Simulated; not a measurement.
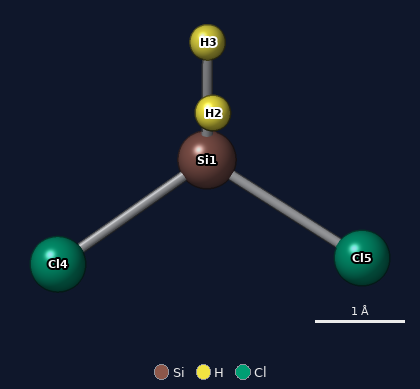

Figure 1. The input geometry (ball-and-stick view, seen at a tilt; atoms are numbered from 1 in the order of the input). Bond lengths as drawn: Cl–Si 2.08 Å and H–Si 1.52 Å.

**SiH₂Cl₂: molecular dynamics (part 1 of 3)**

The run: molecular dynamics of SiH₂Cl₂. Method and program: RKS PBE/def2-SVP.

It belongs to a series of runs on one base structure; here: dynamics from the highest image of the converged band. Figures and captions count atoms from 1; the log counts them from 0 in places.

Input file:
```yaml
crystal:
  periodic: [false, false, false]
  atoms:
    - { symbol: Si, position_ang: [0.281508, 1.0e-06, -0.470273] }
    - { symbol: H, position_ang: [0.574383, -4.3e-05, 1.240894] }
    - { symbol: H, position_ang: [1.49654, -3.4e-05, 0.437088] }
    - { symbol: Cl, position_ang: [-0.888307, 1.724291, -0.400018] }
    - { symbol: Cl, position_ang: [-0.888425, -1.724214, -0.399992] }
basis:
  gaussian: { orbitals: def2-SVP }
hamiltonian:
  xc: pbe
md:
  timestep: 0.5
  n_steps: 200
  ensemble: nve
  temperature: 100.0
  initial_velocities: maxwell_boltzmann
  seed: 2217
```

Machine: 1 thread of Arm Neoverse V1, 24 GiB of memory available, shared host.

Command:
```bash
dft run input.yaml --threads 1 --pin off --max-ram 2048MiB --backend cpu --events-out ev --progress --plain --runs-dir out
```

Output:
```
Engine: dft, aarch64-unknown-linux-gnu
Functional definition: PBE
  parameter kappa = 0.804
  parameter beta = 0.06672455060314922
  exchange = pbe_x(kappa = kappa, mu = beta*pi^2/3)
  correlation = pbe_c(beta = beta)
702 factors; their error is unknown
mean field evaluation 1: about -32929.4444 eV, gradient 1.4e1 eV
mean field evaluation 2: about -32927.4390 eV, gradient 2.3e1 eV
mean field evaluation 4: about -32930.2365 eV, gradient 1.0e0 eV
mean field evaluation 8: about -32930.2399 eV, gradient 3.4e-2 eV
mean field evaluation 16: about -32930.1845 eV, gradient 6.0e-5 eV
mean field -32930.18453473 eV, -1210.1619607707 hartree, gradient 6.0e-5 eV, S^2 0.000000; 0 other end points of the search recorded, 0 dependent functions left out
the calculation of the forces begins
reference -32930.18456155 eV, -1210.1619617563 hartree; 25, 25 occupied and 39, 39 virtual orbitals, 702 factors
md step     0: t =     0.00 fs  T =   100.0 K  F+E_penalty+E_count = -32930.18453473 eV  E_kin = 0.038778 eV  conserved = -32930.14575673 eV  (25 SCF iters)
these checks for a lower state are left out or cut short: starts, cluster_reference, orbital_swaps, neighbouring_geometries, increment
702 factors; their error is unknown
mean field -32930.18430158 eV, -1210.1619522026 hartree, gradient 8.6e-6 eV, S^2 0.000000; 0 other end points of the search recorded, 0 dependent functions left out
the calculation of the forces begins
reference -32930.18432842 eV, -1210.1619531887 hartree; 25, 25 occupied and 39, 39 virtual orbitals, 702 factors
md step     1: t =     0.50 fs  T =    99.4 K  F+E_penalty+E_count = -32930.18430158 eV  E_kin = 0.038550 eV  conserved = -32930.14575119 eV  (30 SCF iters)
[... from here on the SCF iterations and repeated set-up lines of each step are left out, up to the last step ...]
md step     2: t =     1.00 fs  T =    96.2 K  F+E_penalty+E_count = -32930.18305752 eV  E_kin = 0.037316 eV  conserved = -32930.14574109 eV  (30 SCF iters)
md step     3: t =     1.50 fs  T =    90.8 K  F+E_penalty+E_count = -32930.18094771 eV  E_kin = 0.035220 eV  conserved = -32930.14572756 eV  (29 SCF iters)
md step     4: t =     2.00 fs  T =    83.7 K  F+E_penalty+E_count = -32930.17817424 eV  E_kin = 0.032462 eV  conserved = -32930.14571177 eV  (29 SCF iters)
md step     5: t =     2.50 fs  T =    75.5 K  F+E_penalty+E_count = -32930.17497728 eV  E_kin = 0.029283 eV  conserved = -32930.14569417 eV  (30 SCF iters)
md step     6: t =     3.00 fs  T =    66.9 K  F+E_penalty+E_count = -32930.17162030 eV  E_kin = 0.025943 eV  conserved = -32930.14567701 eV  (30 SCF iters)
md step     7: t =     3.50 fs  T =    58.6 K  F+E_penalty+E_count = -32930.16837087 eV  E_kin = 0.022710 eV  conserved = -32930.14566040 eV  (30 SCF iters)
md step     8: t =     4.00 fs  T =    51.2 K  F+E_penalty+E_count = -32930.16549073 eV  E_kin = 0.019846 eV  conserved = -32930.14564489 eV  (29 SCF iters)
md step     9: t =     4.50 fs  T =    45.4 K  F+E_penalty+E_count = -32930.16322608 eV  E_kin = 0.017595 eV  conserved = -32930.14563080 eV  (29 SCF iters)
md step    10: t =     5.00 fs  T =    41.7 K  F+E_penalty+E_count = -32930.16180194 eV  E_kin = 0.016184 eV  conserved = -32930.14561826 eV  (23 SCF iters)
md step    11: t =     5.50 fs  T =    40.8 K  F+E_penalty+E_count = -32930.16141994 eV  E_kin = 0.015813 eV  conserved = -32930.14560716 eV  (23 SCF iters)
md step    12: t =     6.00 fs  T =    43.0 K  F+E_penalty+E_count = -32930.16225934 eV  E_kin = 0.016662 eV  conserved = -32930.14559727 eV  (23 SCF iters)
md step    13: t =     6.50 fs  T =    48.7 K  F+E_penalty+E_count = -32930.16448067 eV  E_kin = 0.018892 eV  conserved = -32930.14558820 eV  (23 SCF iters)
md step    14: t =     7.00 fs  T =    58.4 K  F+E_penalty+E_count = -32930.16823182 eV  E_kin = 0.022652 eV  conserved = -32930.14557944 eV  (23 SCF iters)
md step    15: t =     7.50 fs  T =    72.4 K  F+E_penalty+E_count = -32930.17365588 eV  E_kin = 0.028085 eV  conserved = -32930.14557043 eV  (29 SCF iters)
md step    16: t =     8.00 fs  T =    91.1 K  F+E_penalty+E_count = -32930.18090062 eV  E_kin = 0.035340 eV  conserved = -32930.14556050 eV  (30 SCF iters)
md step    17: t =     8.50 fs  T =   115.0 K  F+E_penalty+E_count = -32930.19012917 eV  E_kin = 0.044580 eV  conserved = -32930.14554898 eV  (30 SCF iters)
md step    18: t =     9.00 fs  T =   144.4 K  F+E_penalty+E_count = -32930.20153189 eV  E_kin = 0.055997 eV  conserved = -32930.14553514 eV  (26 SCF iters)
md step    19: t =     9.50 fs  T =   180.1 K  F+E_penalty+E_count = -32930.21533913 eV  E_kin = 0.069821 eV  conserved = -32930.14551823 eV  (29 SCF iters)
md step    20: t =    10.00 fs  T =   222.6 K  F+E_penalty+E_count = -32930.23183473 eV  E_kin = 0.086337 eV  conserved = -32930.14549746 eV  (27 SCF iters)
md step    21: t =    10.50 fs  T =   273.1 K  F+E_penalty+E_count = -32930.25136996 eV  E_kin = 0.105898 eV  conserved = -32930.14547238 eV  (27 SCF iters)
md step    22: t =    11.00 fs  T =   332.5 K  F+E_penalty+E_count = -32930.27437588 eV  E_kin = 0.128933 eV  conserved = -32930.14544253 eV  (28 SCF iters)
md step    23: t =    11.50 fs  T =   402.2 K  F+E_penalty+E_count = -32930.30137423 eV  E_kin = 0.155966 eV  conserved = -32930.14540825 eV  (28 SCF iters)
md step    24: t =    12.00 fs  T =   483.8 K  F+E_penalty+E_count = -32930.33298101 eV  E_kin = 0.187611 eV  conserved = -32930.14536961 eV  (28 SCF iters)
md step    25: t =    12.50 fs  T =   579.1 K  F+E_penalty+E_count = -32930.36990484 eV  E_kin = 0.224576 eV  conserved = -32930.14532852 eV  (28 SCF iters)
md step    26: t =    13.00 fs  T =   690.2 K  F+E_penalty+E_count = -32930.41292953 eV  E_kin = 0.267642 eV  conserved = -32930.14528778 eV  (27 SCF iters)
md step    27: t =    13.50 fs  T =   819.1 K  F+E_penalty+E_count = -32930.46288126 eV  E_kin = 0.317630 eV  conserved = -32930.14525165 eV  (27 SCF iters)
md step    28: t =    14.00 fs  T =   967.9 K  F+E_penalty+E_count = -32930.52057439 eV  E_kin = 0.375348 eV  conserved = -32930.14522614 eV  (28 SCF iters)
md step    29: t =    14.50 fs  T =  1138.6 K  F+E_penalty+E_count = -32930.58673386 eV  E_kin = 0.441515 eV  conserved = -32930.14521845 eV  (27 SCF iters)
md step    30: t =    15.00 fs  T =  1332.4 K  F+E_penalty+E_count = -32930.66189685 eV  E_kin = 0.516660 eV  conserved = -32930.14523704 eV  (27 SCF iters)
md step    31: t =    15.50 fs  T =  1549.9 K  F+E_penalty+E_count = -32930.74629879 eV  E_kin = 0.601009 eV  conserved = -32930.14529016 eV  (28 SCF iters)
md step    32: t =    16.00 fs  T =  1790.6 K  F+E_penalty+E_count = -32930.83975962 eV  E_kin = 0.694375 eV  conserved = -32930.14538511 eV  (26 SCF iters)
md step    33: t =    16.50 fs  T =  2052.9 K  F+E_penalty+E_count = -32930.94158613 eV  E_kin = 0.796061 eV  conserved = -32930.14552517 eV  (26 SCF iters)
md step    34: t =    17.00 fs  T =  2333.3 K  F+E_penalty+E_count = -32931.05051943 eV  E_kin = 0.904812 eV  conserved = -32930.14570768 eV  (26 SCF iters)
md step    35: t =    17.50 fs  T =  2627.3 K  F+E_penalty+E_count = -32931.16475113 eV  E_kin = 1.018825 eV  conserved = -32930.14592597 eV  (26 SCF iters)
md step    36: t =    18.00 fs  T =  2929.1 K  F+E_penalty+E_count = -32931.28200525 eV  E_kin = 1.135837 eV  conserved = -32930.14616796 eV  (26 SCF iters)
md step    37: t =    18.50 fs  T =  3231.9 K  F+E_penalty+E_count = -32931.39967544 eV  E_kin = 1.253256 eV  conserved = -32930.14641969 eV  (26 SCF iters)
md step    38: t =    19.00 fs  T =  3528.6 K  F+E_penalty+E_count = -32931.51497891 eV  E_kin = 1.368308 eV  conserved = -32930.14667067 eV  (25 SCF iters)
md step    39: t =    19.50 fs  T =  3811.9 K  F+E_penalty+E_count = -32931.62508543 eV  E_kin = 1.478175 eV  conserved = -32930.14691075 eV  (26 SCF iters)
md step    40: t =    20.00 fs  T =  4074.8 K  F+E_penalty+E_count = -32931.72723842 eV  E_kin = 1.580109 eV  conserved = -32930.14712916 eV  (26 SCF iters)
md step    41: t =    20.50 fs  T =  4310.7 K  F+E_penalty+E_count = -32931.81890021 eV  E_kin = 1.671587 eV  conserved = -32930.14731315 eV  (26 SCF iters)
md step    42: t =    21.00 fs  T =  4514.2 K  F+E_penalty+E_count = -32931.89794513 eV  E_kin = 1.750498 eV  conserved = -32930.14744745 eV  (26 SCF iters)
md step    43: t =    21.50 fs  T =  4681.4 K  F+E_penalty+E_count = -32931.96288749 eV  E_kin = 1.815368 eV  conserved = -32930.14751953 eV  (26 SCF iters)
md step    44: t =    22.00 fs  T =  4810.8 K  F+E_penalty+E_count = -32932.01307552 eV  E_kin = 1.865551 eV  conserved = -32930.14752416 eV  (26 SCF iters)
md step    45: t =    22.50 fs  T =  4903.1 K  F+E_penalty+E_count = -32932.04878519 eV  E_kin = 1.901320 eV  conserved = -32930.14746546 eV  (27 SCF iters)
md step    46: t =    23.00 fs  T =  4961.1 K  F+E_penalty+E_count = -32932.07117848 eV  E_kin = 1.923823 eV  conserved = -32930.14735534 eV  (27 SCF iters)
md step    47: t =    23.50 fs  T =  4989.8 K  F+E_penalty+E_count = -32932.08214151 eV  E_kin = 1.934930 eV  conserved = -32930.14721105 eV  (27 SCF iters)
md step    48: t =    24.00 fs  T =  4995.1 K  F+E_penalty+E_count = -32932.08404551 eV  E_kin = 1.936996 eV  conserved = -32930.14704947 eV  (27 SCF iters)
md step    49: t =    24.50 fs  T =  4983.8 K  F+E_penalty+E_count = -32932.07949049 eV  E_kin = 1.932603 eV  conserved = -32930.14688716 eV  (27 SCF iters)
md step    50: t =    25.00 fs  T =  4962.4 K  F+E_penalty+E_count = -32932.07106593 eV  E_kin = 1.924329 eV  conserved = -32930.14673646 eV  (27 SCF iters)
md step    51: t =    25.50 fs  T =  4937.2 K  F+E_penalty+E_count = -32932.06116332 eV  E_kin = 1.914557 eV  conserved = -32930.14660632 eV  (26 SCF iters)
md step    52: t =    26.00 fs  T =  4913.5 K  F+E_penalty+E_count = -32932.05184198 eV  E_kin = 1.905340 eV  conserved = -32930.14650198 eV  (26 SCF iters)
md step    53: t =    26.50 fs  T =  4895.4 K  F+E_penalty+E_count = -32932.04474625 eV  E_kin = 1.898321 eV  conserved = -32930.14642567 eV  (26 SCF iters)
md step    54: t =    27.00 fs  T =  4886.0 K  F+E_penalty+E_count = -32932.04106579 eV  E_kin = 1.894688 eV  conserved = -32930.14637784 eV  (26 SCF iters)
md step    55: t =    27.50 fs  T =  4887.2 K  F+E_penalty+E_count = -32932.04152586 eV  E_kin = 1.895168 eV  conserved = -32930.14635806 eV  (26 SCF iters)
md step    56: t =    28.00 fs  T =  4899.8 K  F+E_penalty+E_count = -32932.04639627 eV  E_kin = 1.900032 eV  conserved = -32930.14636451 eV  (26 SCF iters)
md step    57: t =    28.50 fs  T =  4923.2 K  F+E_penalty+E_count = -32932.05551220 eV  E_kin = 1.909117 eV  conserved = -32930.14639548 eV  (24 SCF iters)
md step    58: t =    29.00 fs  T =  4956.0 K  F+E_penalty+E_count = -32932.06830320 eV  E_kin = 1.921854 eV  conserved = -32930.14644877 eV  (26 SCF iters)
md step    59: t =    29.50 fs  T =  4995.9 K  F+E_penalty+E_count = -32932.08383283 eV  E_kin = 1.937312 eV  conserved = -32930.14652039 eV  (25 SCF iters)
md step    60: t =    30.00 fs  T =  5039.6 K  F+E_penalty+E_count = -32932.10085433 eV  E_kin = 1.954248 eV  conserved = -32930.14660620 eV  (26 SCF iters)
md step    61: t =    30.50 fs  T =  5083.2 K  F+E_penalty+E_count = -32932.11787279 eV  E_kin = 1.971170 eV  conserved = -32930.14670261 eV  (26 SCF iters)
md step    62: t =    31.00 fs  T =  5122.5 K  F+E_penalty+E_count = -32932.13320438 eV  E_kin = 1.986399 eV  conserved = -32930.14680498 eV  (26 SCF iters)
md step    63: t =    31.50 fs  T =  5152.7 K  F+E_penalty+E_count = -32932.14503803 eV  E_kin = 1.998127 eV  conserved = -32930.14691062 eV  (26 SCF iters)
md step    64: t =    32.00 fs  T =  5169.1 K  F+E_penalty+E_count = -32932.15148000 eV  E_kin = 2.004462 eV  conserved = -32930.14701818 eV  (26 SCF iters)
md step    65: t =    32.50 fs  T =  5166.4 K  F+E_penalty+E_count = -32932.15057303 eV  E_kin = 2.003445 eV  conserved = -32930.14712788 eV  (26 SCF iters)
md step    66: t =    33.00 fs  T =  5139.7 K  F+E_penalty+E_count = -32932.14029665 eV  E_kin = 1.993055 eV  conserved = -32930.14724201 eV  (26 SCF iters)
md step    67: t =    33.50 fs  T =  5083.3 K  F+E_penalty+E_count = -32932.11856509 eV  E_kin = 1.971207 eV  conserved = -32930.14735853 eV  (26 SCF iters)
md step    68: t =    34.00 fs  T =  4992.0 K  F+E_penalty+E_count = -32932.08327635 eV  E_kin = 1.935806 eV  conserved = -32930.14746989 eV  (25 SCF iters)
md step    69: t =    34.50 fs  T =  4860.8 K  F+E_penalty+E_count = -32932.03246334 eV  E_kin = 1.884906 eV  conserved = -32930.14755696 eV  (26 SCF iters)
md step    70: t =    35.00 fs  T =  4685.7 K  F+E_penalty+E_count = -32931.96461628 eV  E_kin = 1.817028 eV  conserved = -32930.14758839 eV  (26 SCF iters)
md step    71: t =    35.50 fs  T =  4465.6 K  F+E_penalty+E_count = -32931.87918714 eV  E_kin = 1.731664 eV  conserved = -32930.14752354 eV  (26 SCF iters)
md step    72: t =    36.00 fs  T =  4203.1 K  F+E_penalty+E_count = -32931.77720811 eV  E_kin = 1.629879 eV  conserved = -32930.14732875 eV  (26 SCF iters)
md step    73: t =    36.50 fs  T =  3906.4 K  F+E_penalty+E_count = -32931.66181810 eV  E_kin = 1.514828 eV  conserved = -32930.14699031 eV  (26 SCF iters)
md step    74: t =    37.00 fs  T =  3589.5 K  F+E_penalty+E_count = -32931.53845086 eV  E_kin = 1.391919 eV  conserved = -32930.14653139 eV  (26 SCF iters)
md step    75: t =    37.50 fs  T =  3271.0 K  F+E_penalty+E_count = -32931.41443406 eV  E_kin = 1.268412 eV  conserved = -32930.14602224 eV  (26 SCF iters)
md step    76: t =    38.00 fs  T =  2971.6 K  F+E_penalty+E_count = -32931.29789983 eV  E_kin = 1.152338 eV  conserved = -32930.14556159 eV  (24 SCF iters)
md step    77: t =    38.50 fs  T =  2710.3 K  F+E_penalty+E_count = -32931.19625044 eV  E_kin = 1.051005 eV  conserved = -32930.14524569 eV  (26 SCF iters)
md step    78: t =    39.00 fs  T =  2500.2 K  F+E_penalty+E_count = -32931.11466994 eV  E_kin = 0.969542 eV  conserved = -32930.14512823 eV  (26 SCF iters)
md step    79: t =    39.50 fs  T =  2346.8 K  F+E_penalty+E_count = -32931.05525341 eV  E_kin = 0.910051 eV  conserved = -32930.14520257 eV  (27 SCF iters)
md step    80: t =    40.00 fs  T =  2247.8 K  F+E_penalty+E_count = -32931.01705623 eV  E_kin = 0.871646 eV  conserved = -32930.14541037 eV  (27 SCF iters)
md step    81: t =    40.50 fs  T =  2195.3 K  F+E_penalty+E_count = -32930.99695006 eV  E_kin = 0.851280 eV  conserved = -32930.14567049 eV  (27 SCF iters)
md step    82: t =    41.00 fs  T =  2178.9 K  F+E_penalty+E_count = -32930.99085194 eV  E_kin = 0.844939 eV  conserved = -32930.14591265 eV  (27 SCF iters)
md step    83: t =    41.50 fs  T =  2188.7 K  F+E_penalty+E_count = -32930.99483126 eV  E_kin = 0.848735 eV  conserved = -32930.14609607 eV  (27 SCF iters)
md step    84: t =    42.00 fs  T =  2216.7 K  F+E_penalty+E_count = -32931.00579152 eV  E_kin = 0.859580 eV  conserved = -32930.14621123 eV  (28 SCF iters)
md step    85: t =    42.50 fs  T =  2257.5 K  F+E_penalty+E_count = -32931.02167634 eV  E_kin = 0.875405 eV  conserved = -32930.14627101 eV  (27 SCF iters)
md step    86: t =    43.00 fs  T =  2308.1 K  F+E_penalty+E_count = -32931.04132062 eV  E_kin = 0.895024 eV  conserved = -32930.14629640 eV  (27 SCF iters)
md step    87: t =    43.50 fs  T =  2366.9 K  F+E_penalty+E_count = -32931.06413237 eV  E_kin = 0.917822 eV  conserved = -32930.14631057 eV  (27 SCF iters)
md step    88: t =    44.00 fs  T =  2432.9 K  F+E_penalty+E_count = -32931.08974254 eV  E_kin = 0.943411 eV  conserved = -32930.14633181 eV  (26 SCF iters)
md step    89: t =    44.50 fs  T =  2504.9 K  F+E_penalty+E_count = -32931.11771824 eV  E_kin = 0.971347 eV  conserved = -32930.14637113 eV  (26 SCF iters)
md step    90: t =    45.00 fs  T =  2581.2 K  F+E_penalty+E_count = -32931.14737147 eV  E_kin = 1.000937 eV  conserved = -32930.14643406 eV  (26 SCF iters)
md step    91: t =    45.50 fs  T =  2659.1 K  F+E_penalty+E_count = -32931.17765851 eV  E_kin = 1.031138 eV  conserved = -32930.14652094 eV  (26 SCF iters)
md step    92: t =    46.00 fs  T =  2734.9 K  F+E_penalty+E_count = -32931.20716305 eV  E_kin = 1.060535 eV  conserved = -32930.14662783 eV  (26 SCF iters)
md step    93: t =    46.50 fs  T =  2804.2 K  F+E_penalty+E_count = -32931.23415113 eV  E_kin = 1.087404 eV  conserved = -32930.14674686 eV  (26 SCF iters)
md step    94: t =    47.00 fs  T =  2862.0 K  F+E_penalty+E_count = -32931.25669203 eV  E_kin = 1.109826 eV  conserved = -32930.14686583 eV  (26 SCF iters)
md step    95: t =    47.50 fs  T =  2903.4 K  F+E_penalty+E_count = -32931.27284384 eV  E_kin = 1.125873 eV  conserved = -32930.14697041 eV  (26 SCF iters)
md step    96: t =    48.00 fs  T =  2923.9 K  F+E_penalty+E_count = -32931.28088526 eV  E_kin = 1.133842 eV  conserved = -32930.14704322 eV  (26 SCF iters)
md step    97: t =    48.50 fs  T =  2920.5 K  F+E_penalty+E_count = -32931.27957832 eV  E_kin = 1.132510 eV  conserved = -32930.14706819 eV  (26 SCF iters)
md step    98: t =    49.00 fs  T =  2891.8 K  F+E_penalty+E_count = -32931.26842020 eV  E_kin = 1.121386 eV  conserved = -32930.14703459 eV  (26 SCF iters)
md step    99: t =    49.50 fs  T =  2838.9 K  F+E_penalty+E_count = -32931.24782439 eV  E_kin = 1.100886 eV  conserved = -32930.14693826 eV  (26 SCF iters)
md step   100: t =    50.00 fs  T =  2765.5 K  F+E_penalty+E_count = -32931.21917562 eV  E_kin = 1.072388 eV  conserved = -32930.14678724 eV  (26 SCF iters)
md step   101: t =    50.50 fs  T =  2677.0 K  F+E_penalty+E_count = -32931.18470503 eV  E_kin = 1.038105 eV  conserved = -32930.14660016 eV  (26 SCF iters)
md step   102: t =    51.00 fs  T =  2580.8 K  F+E_penalty+E_count = -32931.14719460 eV  E_kin = 1.000791 eV  conserved = -32930.14640383 eV  (26 SCF iters)
md step   103: t =    51.50 fs  T =  2484.2 K  F+E_penalty+E_count = -32931.10956473 eV  E_kin = 0.963339 eV  conserved = -32930.14622529 eV  (26 SCF iters)
md step   104: t =    52.00 fs  T =  2394.1 K  F+E_penalty+E_count = -32931.07445239 eV  E_kin = 0.928368 eV  conserved = -32930.14608456 eV  (26 SCF iters)
md step   105: t =    52.50 fs  T =  2315.5 K  F+E_penalty+E_count = -32931.04390241 eV  E_kin = 0.897914 eV  conserved = -32930.14598807 eV  (26 SCF iters)
md step   106: t =    53.00 fs  T =  2252.2 K  F+E_penalty+E_count = -32931.01927296 eV  E_kin = 0.873346 eV  conserved = -32930.14592737 eV  (28 SCF iters)
md step   107: t =    53.50 fs  T =  2206.1 K  F+E_penalty+E_count = -32931.00137474 eV  E_kin = 0.855492 eV  conserved = -32930.14588321 eV  (27 SCF iters)
md step   108: t =    54.00 fs  T =  2178.9 K  F+E_penalty+E_count = -32930.99077771 eV  E_kin = 0.844943 eV  conserved = -32930.14583433 eV  (27 SCF iters)
```

The PBE/def2-SVP dynamics run behind this (5 atoms in its input) needed 4.4 min on one thread of Arm Neoverse V1. The machine was shared, so the time is rough. The program was a development build.
